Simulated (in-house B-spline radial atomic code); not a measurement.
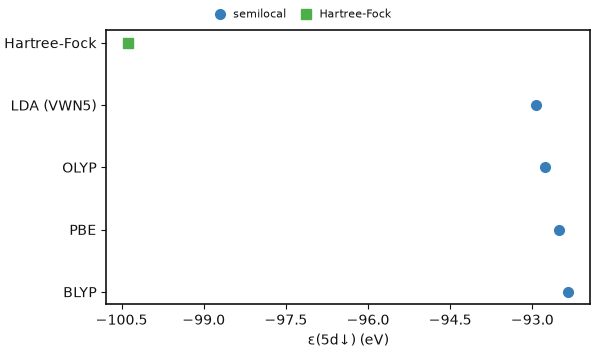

The Tl⁶⁺ ion; electrons: [Xe] 4f14 5d7 (high spin). All runs are non-relativistic, spin-polarised and spherical, computed with an in-house B-spline radial code. Hartree-Fock is the average over the configuration. The plot shows the eigenvalue (eV) of the 5d down orbital by 5 methods.

**How much do the methods differ, and in which order?**

The deepest is Hartree-Fock (−100.4) and the shallowest BLYP (−92.34), a spread of 8.04 eV. In order (eV): Hartree-Fock (−100.4), LDA (VWN5) (−92.93), OLYP (−92.78), PBE (−92.51), BLYP (−92.34). On the whole, exact exchange removes self-interaction and deepens occupied levels.

Time and hardware: 5 timed runs behind this needed 0.25 to 0.47 s of wall time each (median 0.25 s), on one thread (processor not recorded).
